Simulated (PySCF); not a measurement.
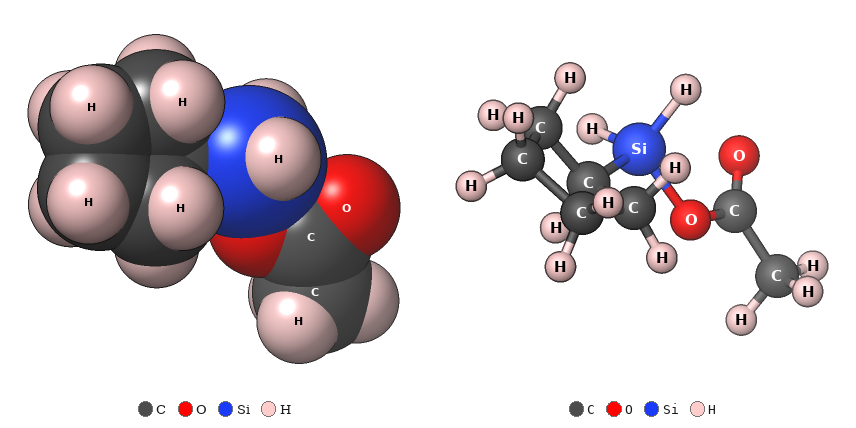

Simulated data, not a measurement (program: PySCF).

The same structure drawn twice, from different directions.

> Count the atoms of each element.

C7H14O2Si, 24 atoms: 7 carbon, 14 hydrogen, 2 oxygen and 1 silicon.

> Write the SMILES.

CC(=O)O[SiH2]C1CCCC1

> Count the bonded pairs by element.

12 C–H, 6 C–C, 2 C–O, 2 Si–H, 1 O–Si, 1 C–Si.

> Name functional groups in it.

Among them: Si–H bond, Si–O bond.

> Give the symmetry (Schoenflies symbol).

C1.

Cost: the PBE0-D3(BJ)/def2-SVP geometry optimisation behind this (24 atoms in its input) needed 7.8 min of wall time on one thread of Arm Neoverse V1, with a peak memory of 1 GiB. The host was shared with other jobs.
